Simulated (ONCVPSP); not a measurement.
Pseudopotential generation, with input and output: Tb

Terbium (Tb, Z = 65), core [Kr] 4d10, reference valence 4f8 5s2 5p6 5d1 6s2, valence charge 19. Level asked for: ONCV potential, PBE, scalar-relativistic, made with ONCVPSP 4.0.1.

### Input
```
# ATOM AND REFERENCE CONFIGURATION
# atsym  z   nc   nv     iexc    psfile
  Tb 65.00    9    5        4      upf
#
#   n    l    f
    1    0    2.00
    2    0    2.00
    2    1    6.00
    3    0    2.00
    3    1    6.00
    3    2   10.00
    4    0    2.00
    4    1    6.00
    4    2   10.00
    4    3    8.00
    5    0    2.00
    5    1    6.00
    5    2    1.00
    6    0    2.00
#
# PSEUDOPOTENTIAL AND OPTIMIZATION
# lmax
    3
#
#   l,   rc,      ep,       ncon, nbas, qcut
    0    2.15    0.00    4    7    7.00
    1    1.50    0.00    3    7    5.40
    2    3.65    0.00    3    7    3.90
    3    1.50    0.00    4    9   12.50
#
# LOCAL POTENTIAL
# lloc, lpopt,  rc(5),   dvloc0
    3    5    1.50    0.00
#
# VANDERBILT-KLEINMAN-BYLANDER PROJECTORs
# l, nproj, debl
    0    3    0.90
    1    2    0.80
    2    3    0.60
    3    0    2.40
#
# MODEL CORE CHARGE
# icmod, fcfact, rcfact
    0    0.00    0.00
#
# LOG DERIVATIVE ANALYSIS
# epsh1, epsh2, depsh
   -3.00    5.00    0.02
#
# OUTPUT GRID
# rlmax, drl
    6.00    0.01
#
# TEST CONFIGURATIONS
# ncnf
    4
# nvcnf
#   n    l    f
    5
    4    3    9.00
    5    0    2.00
    5    1    6.00
    5    2    0.00
    6    0    2.00
#
    5
    4    3    9.00
    5    0    2.00
    5    1    6.00
    5    2    0.00
    6    0    1.00
#
    5
    4    3    9.00
    5    0    2.00
    5    1    6.00
    5    2    0.00
    6    0    0.00
#
    5
    4    3    9.00
    5    0    1.00
    5    1    6.00
    5    2    0.00
    6    0    2.00
#
```

Launched with:
```bash
oncvpsp.x < Tb.dat > Tb.out
```

### The program's output (extracts)
```
ONCVPSP  (Optimized Norm-Conservinng Vanderbilt PSeudopotential)
scalar-relativistic version 4.0.1

#   n    l    f        energy (Ha)
    1    0    2.00    -1.9061389E+03
    2    0    2.00    -3.1618985E+02
    2    1    6.00    -2.8096581E+02
    3    0    2.00    -7.0356182E+01
    3    1    6.00    -5.9495645E+01
    3    2   10.00    -4.5352339E+01
    4    0    2.00    -1.4148191E+01
    4    1    6.00    -1.0568174E+01
    4    2   10.00    -5.6550368E+00
    4    3    8.00    -3.2962952E-01
    5    0    2.00    -1.8842955E+00
    5    1    6.00    -1.0249071E+00
    5    2    1.00    -8.9064890E-02
    6    0    2.00    -1.5414008E-01

Reference configufation results
  iterations    33
  all-electron total energy (Ha)   -1.17087901D+04

Begin loop to  construct optimized pseudo wave functions
and semi-local pseudopoentials for all angular momenta

   Wellstate for l =  0  n =  7
     eigenvalue =   0.7459
     asymptotic potential =   1.2459
     half-point radius =  4.8518

Calculating optimized projector #   1

 for l=   0

    Fraction of norm inside rc  0.958079
    Optimizing pswf for qcut=   7.01 a_B^-1,  ecut=  24.55 Ha
    Residual kinetic energy error=  8.34D-08 Ha

    Energy error per electron        Cutoff
         Ha          eV             Ha
         0.01000     0.27211       10.66
         0.00100     0.02721       14.31
         0.00010     0.00272       17.32
         0.00001     0.00027       19.74

Calculating optimized projector #   2

 for l=   0

    Fraction of norm inside rc  0.064464
    Optimizing pswf for qcut=   7.01 a_B^-1,  ecut=  24.55 Ha
    Residual kinetic energy error=  3.55D-08 Ha

    Energy error per electron        Cutoff
         Ha          eV             Ha
         0.01000     0.27211        7.90
         0.00100     0.02721       12.73
         0.00010     0.00272       16.43
         0.00001     0.00027       19.34

Calculating optimized projector #   3

 for l=   0

    Fraction of norm inside rc  0.124902
    Optimizing pswf for qcut=   7.01 a_B^-1,  ecut=  24.55 Ha
    Residual kinetic energy error=  1.83D-07 Ha

    Energy error per electron        Cutoff
         Ha          eV             Ha
         0.01000     0.27211       10.42
         0.00100     0.02721       14.76
         0.00010     0.00272       18.25
         0.00001     0.00027       20.98

WARNING wellstate: negative energy specified for n= 6 l=  1
WARNING scattering state with energy  0.25000000
WARNING will be used for the first projector

   Wellstate for l =  1  n =  6
     eigenvalue =   0.2500
     asymptotic potential =   0.7500
     half-point radius =  4.2879

Calculating optimized projector #   1

 for l=   1

    Fraction of norm inside rc  0.526344
    Optimizing pswf for qcut=   5.39 a_B^-1,  ecut=  14.54 Ha
    Residual kinetic energy error=  2.17D-03 Ha

    Energy error per electron        Cutoff
         Ha          eV             Ha
         0.01000     0.27211       10.15
         0.00100     0.02721       24.69
         0.00010     0.00272       74.70

Calculating optimized projector #   2

 for l=   1

    Fraction of norm inside rc  0.085722
    Optimizing pswf for qcut=   5.39 a_B^-1,  ecut=  14.54 Ha
    Residual kinetic energy error=  8.50D-04 Ha

    Energy error per electron        Cutoff
         Ha          eV             Ha
         0.01000     0.27211        5.35
         0.00100     0.02721       14.11
         0.00010     0.00272       36.24
         0.00001     0.00027      101.91

   Wellstate for l =  2  n =  7
     eigenvalue =   0.5109
     asymptotic potential =   1.0109
     half-point radius =  8.7591

   Wellstate for l =  2  n =  8
     eigenvalue =   1.1109
     asymptotic potential =   1.6109
     half-point radius =  7.8627

Calculating optimized projector #   1

 for l=   2

    Fraction of norm inside rc  0.770597
    Optimizing pswf for qcut=   3.90 a_B^-1,  ecut=   7.60 Ha
    Residual kinetic energy error=  1.85D-06 Ha

    Energy error per electron        Cutoff
         Ha          eV             Ha
         0.01000     0.27211        4.13
         0.00100     0.02721        5.28
         0.00010     0.00272        6.35
         0.00001     0.00027        7.23

Calculating optimized projector #   2

 for l=   2

    Fraction of norm inside rc  0.179621
    Optimizing pswf for qcut=   3.90 a_B^-1,  ecut=   7.60 Ha
    Residual kinetic energy error=  1.12D-05 Ha

    Energy error per electron        Cutoff
         Ha          eV             Ha
         0.01000     0.27211        4.40
         0.00100     0.02721        5.70
         0.00010     0.00272        6.81
         0.00001     0.00027        7.83

Calculating optimized projector #   3

 for l=   2

    Fraction of norm inside rc  0.223916
    Optimizing pswf for qcut=   3.90 a_B^-1,  ecut=   7.60 Ha
    Residual kinetic energy error=  7.98D-05 Ha

    Energy error per electron        Cutoff
         Ha          eV             Ha
         0.01000     0.27211        5.08
         0.00100     0.02721        6.46
         0.00010     0.00272        7.51
         0.00001     0.00027       11.26

Calculating optimized projector #   1

 for l=   3

    Fraction of norm inside rc  0.913658
    Optimizing pswf for qcut=  12.51 a_B^-1,  ecut=  78.21 Ha
    Residual kinetic energy error=  1.49D-06 Ha

    Energy error per electron        Cutoff
         Ha          eV             Ha
         0.01000     0.27211       55.20
         0.00100     0.02721       62.70
         0.00010     0.00272       68.67
         0.00001     0.00027       73.91

Construct Vanderbilt / Kleinmman-Bylander projectors

B matrix Hermiticity error, ll=   0
   1   2    1.4738E-04
   1   3   -2.8625E-04
   2   3    3.3419E-05

  Orthonormal projector coefficients  2.3148E+01  3.2491E+00 -2.0979E+00

B matrix Hermiticity error, ll=   1
   1   2    1.3515E-04

  Orthonormal projector coefficients  1.7677E+01 -2.3707E+00

B matrix Hermiticity error, ll=   2
   1   2   -2.4188E-05
   1   3    4.2752E-05
   2   3    2.1163E-05

  Orthonormal projector coefficients  1.2888E+01 -4.2087E-01 -3.0044E-01

Pseudoatom total energy -122.760696

Diagnostic tests using Vanderbilt-Kleinman-Bylander pseudopotentials
  1 or more projectors used as specified by nproj input data

   l    rcore       rmatch      e in        delta e   norm test  slope test

   0   2.1578548   2.2233719  -1.8842955  -0.0000009   1.0001495   1.0001407
   0   2.1578548   2.2233719  -0.1541401   0.0000014   1.0000252   1.0000207
   0   2.1578548   2.2233719   0.7458599   0.0000163   1.0001826   1.0001826

   1   1.5071045   1.5528635  -1.0249071   0.0001137   1.0001181   1.0004282
   1   1.5071045   1.5528635   0.2500000   0.0001827   1.0003192   1.0003192

   2   3.6529567   3.7638683  -0.0890649  -0.0000072   1.0000077   0.9999531
   2   3.6529567   3.7638683   0.5109351  -0.0000130   1.0000934   1.0000934
   2   3.6529567   3.7638683   1.1109351  -0.0000089   1.0000897   1.0000897

   3   1.5071045   1.5528635  -0.3296295  -0.0000006   0.9999987   1.0000048

 Testing for bound ghosts
   n   l    E NL Schr. Eq   E Basis Diag.   E Cutoff

       0                       -9.598122     56.85  WARNING - GHOST(-)
   1   0       -1.884296       -1.882791     56.85
   2   0       -0.154139       -0.125570     56.85

       1                       -2.363448     97.56  WARNING - GHOST(-)
   2   1       -1.024793       -1.023829     97.56

   3   2       -0.089072       -0.087281     25.83

 Testing for highly-localized positive-energy ghosts
       l    <radius>/rc     E Basis Diag.   E Cutoff

       2        0.769504        4.003820     25.83  WARNING - GHOST(+)

Test configuration 0

   n   l     f        eae           eps        diff
   1   0  2.0000-1906.13887598
   2   0  2.0000 -316.18985362
   2   1  6.0000 -280.96581276
   3   0  2.0000  -70.35618238
   3   1  6.0000  -59.49564544
   3   2 10.0000  -45.35233908
   4   0  2.0000  -14.14819133
   4   1  6.0000  -10.56817405
   4   2 10.0000   -5.65503685
   4   3  8.0000   -0.32962952   -0.32963017   -6.43D-07
   5   0  2.0000   -1.88429549   -1.88429634   -8.51D-07
   5   1  6.0000   -1.02490714   -1.02479341    1.14D-04
   5   2  1.0000   -0.08906489   -0.08907211   -7.22D-06
   6   0  2.0000   -0.15414008   -0.15413863    1.45D-06

    Total energies and differences
      AE_ref= -1.17087901D+04  AE_tst= -1.17087901D+04  dif=  0.00D+00
      PS_ref= -1.22760696D+02  PS_tst= -1.22760696D+02  dif=  2.70D-13
      PSP excitation error= -2.70D-13

Test configuration 1

sratom123: lschfb convergence ERROR n,l,iter=   4   3   4
```

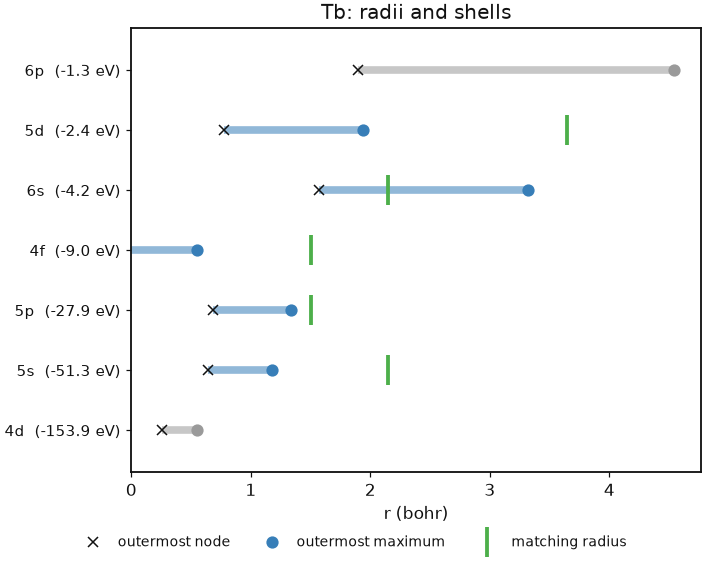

Figure 1. Outer shells of the all-electron reference atom: each bar runs from the outermost node (or the nucleus) to the outermost maximum of u(r); the tick is the radius chosen for the pseudo-wave. Shells without a tick have no pseudo-wave of their own. Levels, nodes and maxima are from ld1.x, scalar-relativistic.

- Radii against the shells: 5s: 2.15 bohr, outside the maximum; 5p: 1.50 bohr, outside the maximum; 4f: 1.50 bohr, outside the maximum; 6s: 2.15 bohr, between node and maximum; 5d: 3.65 bohr, outside the maximum.

### What the run reported

| quantity | value |
| --- | --- |
| outcome | ended with an error |
| hardware | 1 CPU thread, shared host |
| wall time | 3.5 s |

### What went wrong

The generator stopped with the message “sratom123: lschfb convergence ERROR n,l,iter= 4 3 4”. In words: the all-electron bound-state solver failed for one shell. It was at work on the f channel when it stopped.
